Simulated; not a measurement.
# Zn chain started as a dimerised line: period, moment and channels by functional

How many channels does the Zn chain started as a dimerised line carry, and how sure is the answer?

Calculated with an electronic-structure code; DFT PBE, plane waves, PAW; relaxation of a chain's period, in the first sound run; inputs show where later runs differ.

### 1. Set-up

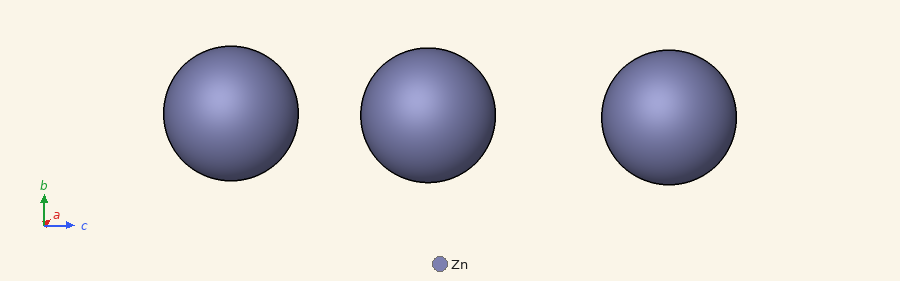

Start, viewed from the side, with the c axis across the page; zinc blue. Some periodic images of atoms are drawn too.

The cell holds 2 atoms: 2 Zn. Cell: a = 7.500 Å, b = 7.500 Å, c = 4.636 Å, α = 90.0°, β = 90.0°, γ = 90.0°. Vacuum lies along a and b. The structure's axis is c.

### 2. Relaxation of atoms and period, level PBE, cutoff 420 eV

Band widths follow the bond lengths, so the chain is relaxed first. The atoms and the third cell vector are free; the box across stays fixed as vacuum. Moments are seeded so that a magnetic state can form if it lies lower. A Fermi-Dirac smearing is set since the result may be a metal. The pressure printed is a third of the stress's trace over the whole box, vacuum included; only the stress along the axis is relaxed.

File input.yaml:

```yaml
crystal:
  lattice:
    - [7.5, 0.0, 0.0]
    - [0.0, 7.5, 0.0]
    - [0.0, 0.0, 4.636]
  atoms:
    - { symbol: Zn, position: [0.5, 0.5, 0.0], spin: 0.5 }
    - { symbol: Zn, position: [0.5, 0.5, 0.45], spin: 0.5 }
magnetization:
  spin_polarized: true
kpoints:
  mp_grid: { grid: [1, 1, 18] }
scf:
  occupations: { method: fermi_dirac, width: 0.05 }
hamiltonian:
  xc: pbe
relax:
  cell: { fix: [a, b, alpha, beta, gamma] }
  max_steps: 60
```

The run is started by

```console
$ dft run input.yaml --threads 4 --pin off --max-ram 8192MiB --backend cpu --events-out ev --progress --plain --runs-dir out
```

Numbers of over 12 decimals in the logs are rounded to 6 here.

What it wrote:

```text
Engine: dft, x86_64-unknown-linux-gnu
Pseudopotentials: kind: paw
Pseudopotential: Zn, paw, valence charge 12, recommended cutoff 420 eV (normal), Zn.paw
Functional definition: PBE
  parameter kappa = 0.804
  parameter beta = 0.066725
  exchange = pbe_x(kappa = kappa, mu = beta*pi^2/3)
  correlation = pbe_c(beta = beta)
Crystal: 2 atoms, lattice volume = 260.775 Å³
Basis set: ecut = 420 eV, 5111 PW (Γ), exchange–correlation on 108×108×64 points (8 copies of the dense FFT grid, shifted against one another)
Bands: 17, of which v1, the nominal top of the filled ones, is band 12 counted from 1 (11 counted from 0)
Symmetry: 16 space group operations
Space group: P4/mmm (ITA 123), of the structure as read, at distance tolerance 6.4e-5 Å
Magnetic group: BNS 123.339 (UNI 999), of the structure as read, at distance tolerance 6.4e-5 Å
k-points: 10 of 18
Non-local potential: Zn, projectors of the file, l = 0: 2, l = 1: 2, l = 2: 3, l = 3: 1
PAW form: soft (Blöchl's): semilocal exchange-correlation on the pseudo side does not see the compensation charge
PAW one-centre angular grid: Zn, 590 points (default); XC on 64 Gauss nodes
Initial density: superposition of atomic densities (neutral atoms: chi_scale 0, normalization atom)
Starting moments: Σ|m| = 1 μB on 2 of 2 sites
Initial wavefunctions: pseudopotential atomic-orbital guess
Functional: x = pbe(κ = 0.804, μ = 0.219515), c = pbe(β = 0.066725)
iter 1 solved again at ethr=1.92e-3 eV; its pass at ethr=3.10e-3 eV (dr2=4.60e-1 eV) is discarded
SCF iter   1: F=—  HF=-6635.496472 eV  |F-HF|=—  |Δ(HF+E_count)|=         —  Δρ=2.45e-2 (↑2.45e-2 ↓1.61e-2)  dr2=4.67e-1  dr2_m=9.03e-1  M=0.236 μB ∫|m|=0.236 μB  β_m=0.30  ethr=1.92e-3  ⟨swp⟩=1.0  Hψ=2182  notcnv=0
preconditioner: auto → LDOS  [metal: Δε(μ)=0.026 eV  Ē_g=9.173 eV  σ=0.050 eV  W_gap=0.13  n_scr=30 (ndim 8)  ℏωp=11.3 eV  f_vac=0.693  D(μ)=3.25/eV (n_scr^D=10)]
spin=Collinear: LDOS preconditioning applied to the charge; magnetization (m = ρ↑ − ρ↓) channel mixes plain (no charge-response kernel on spin).
SCF iter   2: F=—  HF=-6635.468553 eV  |F-HF|=—  |Δ(HF+E_count)|=   2.79e-2  Δρ=1.53e-2 (↑1.53e-2 ↓1.35e-2)  dr2=1.79e-1  dr2_m=4.62e-1  M=0.234 μB ∫|m|=0.234 μB  β_m=0.30  ethr=1.92e-3  ⟨swp⟩=3.0  Hψ=604  notcnv=0
SCF iter   3: F=—  HF=-6635.458013 eV  |F-HF|=—  |Δ(HF+E_count)|=   1.05e-2  Δρ=1.01e-2 (↑1.01e-2 ↓9.88e-3)  dr2=2.55e-2  dr2_m=2.35e-1  M=0.234 μB ∫|m|=0.234 μB  β_m=0.30  ethr=7.47e-4  ⟨swp⟩=1.9  Hψ=552  notcnv=0  defer=4
SCF iter   4: F=—  HF=-6635.467812 eV  |F-HF|=—  |Δ(HF+E_count)|=   9.80e-3  Δρ=7.19e-3 (↑7.04e-3 ↓7.19e-3)  dr2=4.16e-3  dr2_m=1.20e-1  M=0.226 μB ∫|m|=0.226 μB  β_m=0.30  ethr=1.06e-4  ⟨swp⟩=2.0  Hψ=455  notcnv=0  defer=4
SCF iter   5: F=—  HF=-6635.476041 eV  |F-HF|=—  |Δ(HF+E_count)|=   8.23e-3  Δρ=5.08e-3 (↑5.07e-3 ↓5.08e-3)  dr2=8.20e-4  dr2_m=6.15e-2  M=0.225 μB ∫|m|=0.225 μB  β_m=0.30  ethr=1.73e-5  ⟨swp⟩=2.5  Hψ=672  notcnv=0  defer=4
SCF iter   6: F=—  HF=-6635.479035 eV  |F-HF|=—  |Δ(HF+E_count)|=   2.99e-3  Δρ=3.65e-3 (↑3.61e-3 ↓3.65e-3)  dr2=2.59e-4  dr2_m=3.14e-2  M=0.226 μB ∫|m|=0.226 μB  β_m=0.30  ethr=3.42e-6  ⟨swp⟩=2.4  Hψ=547  notcnv=0  defer=4
SCF iter   7: F=—  HF=-6635.480610 eV  |F-HF|=—  |Δ(HF+E_count)|=   1.57e-3  Δρ=2.61e-3 (↑2.61e-3 ↓2.58e-3)  dr2=3.87e-5  dr2_m=1.61e-2  M=0.229 μB ∫|m|=0.230 μB  β_m=0.30  ethr=1.08e-6  ⟨swp⟩=2.2  Hψ=624  notcnv=0  defer=4
Mixer restart at iter 7: flushing history
spin-set hold released at iteration 7 (site moments contracting): the magnetisation degrees of freedom join the quasi-Newton model from the next iteration; the mixer history was flushed
SCF iter   8: F=—  HF=-6635.481455 eV  |F-HF|=—  |Δ(HF+E_count)|=   8.45e-4  Δρ=1.87e-3 (↑1.87e-3 ↓1.85e-3)  dr2=2.23e-5  dr2_m=8.24e-3  M=0.232 μB ∫|m|=0.235 μB  β_m=0.65  ethr=1.61e-7  ⟨swp⟩=2.0  Hψ=590  notcnv=0  defer=4
SCF iter   9: F=—  HF=-6635.482527 eV  |F-HF|=—  |Δ(HF+E_count)|=   1.07e-3  Δρ=5.56e-5 (↑5.56e-5 ↓5.29e-5)  dr2=1.58e-6  dr2_m=6.72e-6  M=0.248 μB ∫|m|=0.257 μB  β_m=0.82  ethr=9.28e-8  ⟨swp⟩=2.8  Hψ=662  notcnv=0  defer=4
SCF iter  10: F=—  HF=-6635.482579 eV  |F-HF|=—  |Δ(HF+E_count)|=   5.17e-5  Δρ=4.23e-5 (↑4.23e-5 ↓3.82e-5)  dr2=5.77e-7  dr2_m=3.78e-6  M=0.256 μB ∫|m|=0.266 μB  β_m=0.91  ethr=6.57e-9  ⟨swp⟩=2.4  Hψ=605  notcnv=0  defer=4
SCF iter  11: F=—  HF=-6635.482623 eV  |F-HF|=—  |Δ(HF+E_count)|=   4.44e-5  Δρ=3.80e-5 (↑2.36e-5 ↓3.80e-5)  dr2=3.56e-6  dr2_m=9.12e-7  M=0.266 μB ∫|m|=0.277 μB  β_m=0.77  ethr=2.40e-9  ⟨swp⟩=3.5  Hψ=736  notcnv=0  defer=4
SCF iter  12: F=—  HF=-6635.482628 eV  |F-HF|=—  |Δ(HF+E_count)|=   4.92e-6  Δρ=1.70e-5 (↑1.70e-5 ↓1.14e-5)  dr2=3.75e-7  dr2_m=3.66e-7  M=0.269 μB ∫|m|=0.280 μB  β_m=0.83  ethr=2.40e-9  ⟨swp⟩=2.2  Hψ=642  notcnv=0  defer=4
SCF iter  13: F=—  HF=-6635.482632 eV  |F-HF|=—  |Δ(HF+E_count)|=   3.66e-6  Δρ=3.66e-6 (↑3.66e-6 ↓2.84e-6)  dr2=5.22e-8  dr2_m=1.62e-8  M=0.273 μB ∫|m|=0.284 μB  β_m=0.72  ethr=4.17e-10  ⟨swp⟩=3.0  Hψ=1340  notcnv=0
SCF iter  14: F=—  HF=-6635.482632 eV  |F-HF|=—  |Δ(HF+E_count)|=   1.13e-7  Δρ=8.68e-7 (↑8.68e-7 ↓4.93e-7)  dr2=1.76e-9  dr2_m=8.68e-10  M=0.274 μB ∫|m|=0.285 μB  β_m=0.86  ethr=2.18e-10  ⟨swp⟩=4.0  Hψ=1156  notcnv=0
SCF iter  15: F=—  HF=-6635.482632 eV  |F-HF|=—  |Δ(HF+E_count)|=   5.66e-9  Δρ=1.95e-7 (↑1.95e-7 ↓1.94e-7)  dr2=5.81e-11  dr2_m=7.84e-11  M=0.274 μB ∫|m|=0.285 μB  β_m=0.92  ethr=7.35e-12  ⟨swp⟩=3.1  Hψ=909  notcnv=0
SCF iter  16: F=-6635.482632 eV  HF=-6635.482632 eV  |F-HF|=1.82e-12  |Δ(HF+E_count)|=  5.44e-10  Δρ=2.47e-8 (↑2.47e-8 ↓1.82e-8)  dr2=9.46e-12  dr2_m=5.79e-13  M=0.274 μB ∫|m|=0.285 μB  ethr=1.00e-12  ⟨swp⟩=2.1  Hψ=666  notcnv=0
SCF 1 converged in 16 iterations: F = -6635.482632 eV  dr2 = 9.46e-12
  greatest PAW one-centre occupation: 0.986 electrons in one spin orbital (limit 2), on the Zn atom at site 1 (counted from 0), in its partial waves of l = 2
relax step   1: F+E_penalty+E_count = -6635.48263190 eV  Δ(F+E_penalty+E_count) = +0.000e0 eV  max|allowed force component| = 3.996e0 eV/Å  Δτ_max = 0.0000 Å  P = +1.535 GPa  Ω = 260.775 Å³  fix = [a, b, alpha, beta, gamma]  reactions: a -0.012, b -0.012 GPa  (16 SCF iters, dr2 threshold 1.00e-7 eV, accepted)
Crystal: 2 atoms, lattice volume = 266.744 Å³
Basis set: ecut = 420 eV, 5223 PW (Γ), exchange–correlation on 108×108×64 points (8 copies of the dense FFT grid, shifted against one another)
Initial density: handed on by an earlier stage of this run
Starting moments: Σ|m| = 1 μB on 2 of 2 sites; this step starts from the density that it was given
[...]
relax step   4: F+E_penalty+E_count = -6636.14777945 eV  Δ(F+E_penalty+E_count) = -5.073e-2 eV  max|allowed force component| = 4.525e-3 eV/Å  Δτ_max = 0.0183 Å  P = +0.005 GPa  Ω = 285.956 Å³  energy of the carried Pulay correction = -1.416e-3 eV  fix = [a, b, alpha, beta, gamma]  reactions: a -0.085, b -0.085 GPa  (10 SCF iters, dr2 threshold 2.00e-7 eV, accepted)
[...]
relax step   5: F+E_penalty+E_count = -6636.14918898 eV  Δ(F+E_penalty+E_count) = -1.410e-3 eV  max|allowed force component| = 5.113e-4 eV/Å  Δτ_max = 0.0003 Å  P = -0.048 GPa  Ω = 288.206 Å³  energy of the carried Pulay correction = -1.537e-3 eV  fix = [a, b, alpha, beta, gamma]  reactions: a -0.089, b -0.089 GPa  (8 SCF iters, dr2 threshold 8.57e-8 eV, accepted)
[...]
relax step   6: F+E_penalty+E_count = -6636.15121936 eV  Δ(F+E_penalty+E_count) = -2.030e-3 eV  max|allowed force component| = 5.021e-4 eV/Å  Δτ_max = 0.0000 Å  P = -0.041 GPa  Ω = 288.206 Å³  fix = [a, b, alpha, beta, gamma]  reactions: a -0.087, b -0.087 GPa  stress off target by 5.25e-2 GPa on what of the cell is left free  SCF on the basis re-selected at this cell (its energy is not comparable with the rows above)  (19 SCF iters)
[...]
relax step   7: F+E_penalty+E_count = -6636.15132466 eV  Δ(F+E_penalty+E_count) = -1.053e-4 eV  max|allowed force component| = 7.944e-5 eV/Å  Δτ_max = 0.0000 Å  P = -0.056 GPa  Ω = 288.941 Å³  energy of the carried Pulay correction = -3.538e-5 eV  fix = [a, b, alpha, beta, gamma]  reactions: a -0.088, b -0.088 GPa  (7 SCF iters, dr2 threshold 6.88e-9 eV, accepted)
iter 1 solved again at ethr=2.23e-6 eV; its pass at ethr=3.10e-3 eV (dr2=5.36e-4 eV) is discarded
SCF iter   1: F=—  HF=-6636.150631 eV  |F-HF|=—  |Δ(HF+E_count)|=         —  Δρ=2.46e-5 (↑2.46e-5 ↓2.46e-5)  dr2=8.03e-7  dr2_m=8.71e-12  M=-0.000 μB ∫|m|=0.000 μB  β_m=0.30  ethr=2.23e-6  ⟨swp⟩=2.4  Hψ=2414  notcnv=0
eigensolver tolerance schedule: the retry pair's looser diagonalisation over-reported the residual by 666.57 of it (diagonalisation noise at 0.93 of the residual, at the tolerance the schedule requests for it); recorded, not acted on — ethr = c·dr2/N_el stays at c = 1.0e-1
preconditioner: auto → Resta (q_TF=auto, 1.802 Å⁻¹)  ε∞=2.5  [insulator: Δε(μ)=0.162 eV  Ē_g=8.794 eV  σ=0.050 eV  W_gap=0.57  n_scr=30 (ndim 8)  ℏωp=10.7 eV  f_vac=0.707  D(μ)=1.29/eV (n_scr^D=4)  ε∞_Penn≈2.5  vacuum switching on, ρ_ref=5.6e-3 e/Å³]
spin=Collinear: Resta preconditioning applied to the charge; magnetization (m = ρ↑ − ρ↓) channel mixes plain (no charge-response kernel on spin).
SCF iter   2: F=—  HF=-6636.150926 eV  |F-HF|=—  |Δ(HF+E_count)|=   2.95e-4  Δρ=1.73e-5 (↑1.73e-5 ↓1.73e-5)  dr2=1.81e-7  dr2_m=6.03e-12  M=-0.000 μB ∫|m|=0.000 μB  β_m=0.40  ethr=3.35e-9  ⟨swp⟩=2.1  Hψ=596  notcnv=0
SCF iter   3: F=—  HF=-6636.151184 eV  |F-HF|=—  |Δ(HF+E_count)|=   2.58e-4  Δρ=8.12e-6 (↑8.12e-6 ↓8.11e-6)  dr2=4.85e-8  dr2_m=3.23e-12  M=-0.000 μB ∫|m|=0.000 μB  β_m=0.45  ethr=7.54e-10  ⟨swp⟩=3.0  Hψ=726  notcnv=0
SCF iter   4: F=—  HF=-6636.151243 eV  |F-HF|=—  |Δ(HF+E_count)|=   5.91e-5  Δρ=4.84e-6 (↑4.84e-6 ↓4.84e-6)  dr2=5.83e-8  dr2_m=2.04e-12  M=-0.000 μB ∫|m|=0.000 μB  β_m=0.72  ethr=2.02e-10  ⟨swp⟩=3.0  Hψ=726  notcnv=0
SCF iter   5: F=—  HF=-6636.151323 eV  |F-HF|=—  |Δ(HF+E_count)|=   8.00e-5  Δρ=1.20e-6 (↑1.20e-6 ↓1.20e-6)  dr2=9.13e-9  dr2_m=5.54e-13  M=-0.000 μB ∫|m|=0.000 μB  β_m=0.79  ethr=2.02e-10  ⟨swp⟩=3.0  Hψ=728  notcnv=0
SCF iter   6: F=—  HF=-6636.151341 eV  |F-HF|=—  |Δ(HF+E_count)|=   1.79e-5  Δρ=1.36e-7 (↑1.36e-7 ↓1.36e-7)  dr2=1.10e-10  dr2_m=1.11e-13  M=-0.000 μB ∫|m|=0.000 μB  β_m=0.90  ethr=3.80e-11  ⟨swp⟩=3.0  Hψ=610  notcnv=0
SCF iter   7: F=—  HF=-6636.151366 eV  |F-HF|=—  |Δ(HF+E_count)|=   2.48e-5  Δρ=1.38e-7 (↑1.34e-7 ↓1.38e-7)  dr2=4.71e-10  dr2_m=3.01e-14  M=-0.000 μB ∫|m|=0.000 μB  β_m=0.90  ethr=1.00e-12  ⟨swp⟩=7.9  Hψ=1764  notcnv=0
SCF iter   8: F=—  HF=-6636.151366 eV  |F-HF|=—  |Δ(HF+E_count)|=   8.63e-9  Δρ=7.39e-8 (↑7.08e-8 ↓7.39e-8)  dr2=1.52e-10  dr2_m=1.38e-14  M=-0.000 μB ∫|m|=0.000 μB  β_m=0.95  ethr=1.00e-12  ⟨swp⟩=2.0  Hψ=400  notcnv=0
SCF iter   9: F=-6636.151366 eV  HF=-6636.151366 eV  |F-HF|=1.76e-10  |Δ(HF+E_count)|=   1.20e-9  Δρ=4.69e-8 (↑4.32e-8 ↓4.69e-8)  dr2=1.81e-11  dr2_m=1.26e-14  M=-0.000 μB ∫|m|=0.000 μB  ethr=1.00e-12  ⟨swp⟩=4.0  Hψ=1486  notcnv=0
the starting moments were not kept: the SCF closed with an absolute magnetisation of 2.5e-7 μB, where they sum to 1 μB in size (2 sites). That is at most 0.1 of that sum. Measured as dr2_m measures the in/out step, that magnetisation stands 6.3e-15 eV from none, at or under the dr2_threshold of 2.0e-11 eV: it is no larger than a step whose dr2_m would equal this threshold.
SCF 8 converged in 9 iterations: F = -6636.151366 eV  dr2 = 1.81e-11
relax step   8: F+E_penalty+E_count = -6636.15136576 eV  Δ(F+E_penalty+E_count) = -4.110e-5 eV  max|allowed force component| = 7.930e-5 eV/Å  Δτ_max = 0.0000 Å  P = -0.056 GPa  Ω = 288.941 Å³  fix = [a, b, alpha, beta, gamma]  reactions: a -0.089, b -0.089 GPa  stress off target by 8.91e-3 GPa on what of the cell is left free  SCF on the basis re-selected at this cell (its energy is not comparable with the rows above)  (9 SCF iters)
basis re-selected at this cell: Δ(F+E_penalty+E_count) = -4.110e-5 eV, ΔP = -0.000 GPa vs the last step (what re-selecting the basis moved, of the pressure what is left beyond the Pulay correction that the steps carried, after the strain that the cell walked since its last selection, with what the two solves' SCF thresholds leave and, on support functions, any second-order correction that the steps lacked; it is no m [...]
SCF converged after 9 iterations
Magnetization: -0.0000 μB (12.0000 up, 12.0000 down)
Absolute magnetization: 0.0000 μB (∫|ρ↑−ρ↓|, with the PAW one-centre terms)
Spin contamination: 0.0000 ħ² per cell (⟨S²⟩ above its minimum at these occupations)
Per-site moments (μB) at R_I (Å): [(-2.0616736075646627e-8, 1.059445), (-2.061673618562675e-8, 1.059445)]
Free energy (F): -6636.151366 eV
Harris-Foulkes:  -6636.151366 eV  (|F-HF|=1.76e-10)
Internal energy: -6636.139169 eV  (E = F + TS)
E sigma→0 (E₀):  -6636.145267 eV
Entropy (-TS):   -0.012197 eV (-6.098 meV/atom)
Fermi energy:    -0.931773 eV
--- Per-component energies (eV) ---
  E_band       = -191.498519
  E_kinetic    = 259.157308
  E_local      = -6457.205046  (includes V_loc(G=0)·N_el)
  E_nonlocal   = 1222.518780
  E_hartree    = 2834.140739
  E_xc         = -271.532101
  E_vxc        = -99.344248  (∫ρ·V_xc dr)
  E_paw        = -3650.279150  (= ΣΔE_a)
  E_vpaw       = -784.906056  (= ΣTr[D̂ρ^β])
  E_aug_tail   = -0.000730  (compensation charges beyond the density's cutoff)
  E_ewald      = -572.938969
  E_smearing   = -0.012197  (= −TS)
  E_closure    = -0.000000  (closes the sum)
  Σ components = -6636.151366   (vs F -6636.151366, Δ=0.00e0)
--- Forces (eV/Å), atoms counted from 1 ---
  atom   1  Zn     0.00000000     0.00000000     0.00007930
  atom   2  Zn     0.00000000     0.00000000    -0.00007930
  max |Σ_I F_I| component: 6.31e-29 eV/Å
--- Stress (GPa, compression-positive) ---
       -0.088509       0.000000       0.000000
        0.000000      -0.088509       0.000000
        0.000000       0.000000       0.008909
  P = ⅓ Tr σ = -0.0560 GPa (-0.560 kbar)
--- Relaxed structure (6 steps of the walk, 6 accepted, 2 SCFs on fresh bases) ---
  F+E_penalty+E_count = -6636.15136576 eV   max|allowed force component| = 7.930e-5 eV/Å   (the final SCF, on the basis selected at the relaxed cell)
  cell:  # Å, volume = 288.9408 Å³
    - [7.5, 0.0, 0.0]
    - [0.0, 7.5, 0.0]
    - [0.0, 0.0, 5.136726]
  atoms:
    - { symbol: Zn, position: [0.5, 0.5, -0.025001] }
    - { symbol: Zn, position: [0.5, 0.5, 0.475001] }
```

The job ended after 18 s (4 threads of Intel Xeon 6975P-C (Granite Rapids), shared host; peak memory 0.64 GiB; 59 s of CPU time).

The steps of the relaxation:

```
step  energy less that of the first step (eV)  largest force component (eV/Å)  pressure (GPa)  volume (Å³)
   1                                   0.0000                          3.9965            1.54       260.78
   2                                  -0.4739                          1.2658            0.78       266.74
   3                                  -0.6144                          0.3944            0.36       275.05
   4                                  -0.6651                          0.0045            0.01       285.96
   5                                  -0.6666                          0.0005           -0.05       288.21
  6*                                  -0.6686                          0.0005           -0.04       288.21
   7                                  -0.6687                          0.0001           -0.06       288.94
  8*                                  -0.6687                          0.0001           -0.06       288.94
```

Relaxation steps marked * repeat the geometry before them on a plane-wave basis chosen anew for their cell, so energy and pressure can jump there.

Forces are held to the 16 operations that the run works with; a distortion that breaks them can't arise in this run.

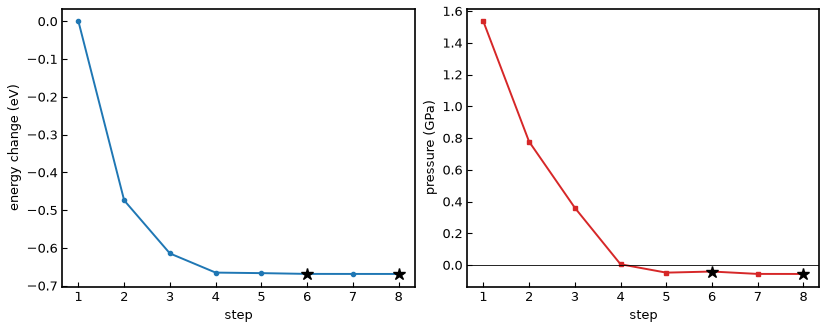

Energy and pressure along the relaxation. Stars mark steps on a basis chosen anew.

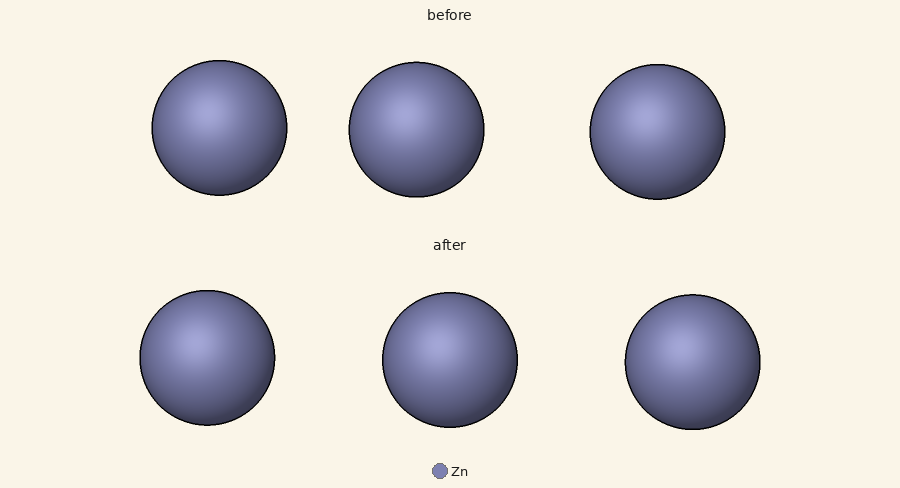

The structure before and after the relaxation, drawn at the same scale.

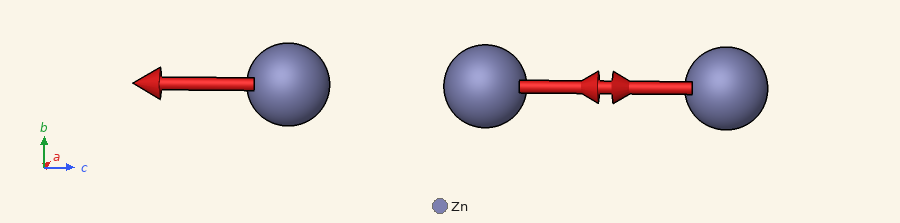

Displacements in the relaxation, exaggerated, measured against the changing cell; the longest in the cell stands for 0.13 Å. Some periodic images of atoms are drawn too.

```
cell as run  before  after   change
      c (Å)   4.636  5.137  +10.8 %
```

The atoms that moved most (Å, along periodic axes as changes of fractional coordinates times the final cell, across vacuum about the mean position):

```
atom     dx     dy      dz  length
 Zn1  0.000  0.000  -0.128   0.128
 Zn2  0.000  0.000   0.128   0.128
```

Final coordinates:

```xyz
2
Lattice="7.5000 0.0000 0.0000 0.0000 7.5000 0.0000 0.0000 0.0000 5.1367" Properties=species:S:1:pos:R:3
Zn    3.7500    3.7500   -0.1284
Zn    3.7500    3.7500    2.4400
```

This step gave:

| Quantity | Value |
| --- | --- |
| energy at zero smearing | -6636.1453 eV |
| cell length along the wire | 5.137 Å |

The cell's length comes to 5.137 Å with no moment. The two atoms stand evenly on a line, so the true period is half of it.

[end of part 1 of 4]

[Logs are printed without paths, hosts, clocks, repeated set-up lines and the standing remarks that a program may print on its own settings, such as how far it seeks lower states.]

[Hosts, paths, dates, database ids (printed as entryN), source tags and the programs' standing remarks are cut or masked in the printed files.]
